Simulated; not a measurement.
# Breaking a chain at one bond: linear Os chain

Runs of a linear Os chain, by PBE; each point is a run of its own. Spin–orbit coupling is left out. Both spins are treated alike. The vertical scale is logarithmic.

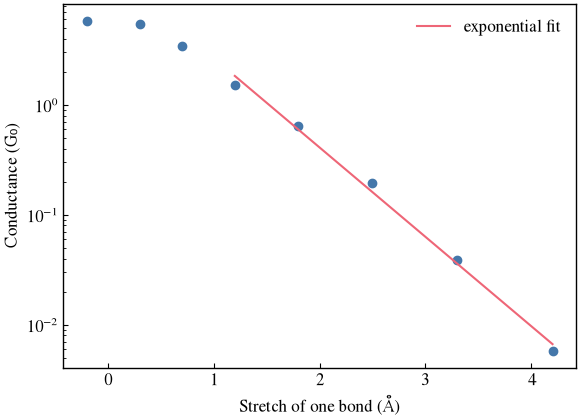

With the bond near its usual length the chain conducts 5.83 G₀; stretched by 4.2 Å it has 0.0057 G₀ left. Beyond 0.9 Å of stretch the conductance falls by a factor e for every 0.53 Å, which is a decay of β = 1.87 per Å.

Values given without a source come from calculations.

Wall times in the study that this comes from, which may hold more runs than are used here (SCF, transmission and DOS, PBE, Os, 12 atoms, cutoff 420 eV), all on 4 threads of Arm Neoverse V2, shared host:

| k-mesh | runs | wall time |
| --- | --- | --- |
| 1×1×5 | 6 | 40 to 48 s each |
| 1×1×4 | 2 | 52 to 53 s each |
